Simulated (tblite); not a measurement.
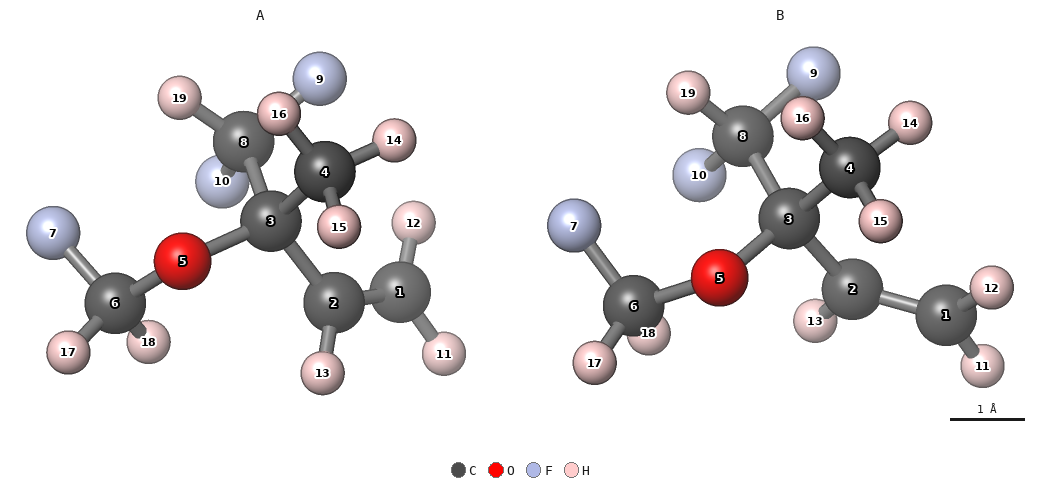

Two geometries of C6H9F3O, drawn at one scale. One is the start of a relaxation, the other its converged end. A ball-and-stick model, seen from a free direction.

Method: GFN2-xTB geometry optimisation, gas phase (tblite 0.8.0). 

### Which of the two is the end point?

Structure A is the relaxed one. After 177 geometry steps the energy has fallen by 25.9 kJ/mol. The largest move after the best rigid fit is that of H12, 2.31 Å. Largest moves by element: H 2.31 Å, C 0.82 Å, F 0.59 Å, O 0.32 Å. Among the contacts that change: O5–C6 1.421 → 1.368 Å, C2–C3 1.544 → 1.511 Å, C6–F7 1.354 → 1.379 Å, C4–H15 1.105 → 1.086 Å. Bond angles that change, for instance: O5–C3–C8 115.1° → 109.5°, C1–C2–H13 117.2° → 121.2°, H15–C4–H16 104.9° → 108.8°. Among other motions, groups turn about C2–C3 by about 95°.

Time and hardware: the GFN2-xTB geometry optimisation behind this (19 atoms in its input) needed 1.2 s on one thread of Intel Xeon 6975P-C, with a peak memory of 0.18 GiB. The host was shared with other jobs, which can slow a run.
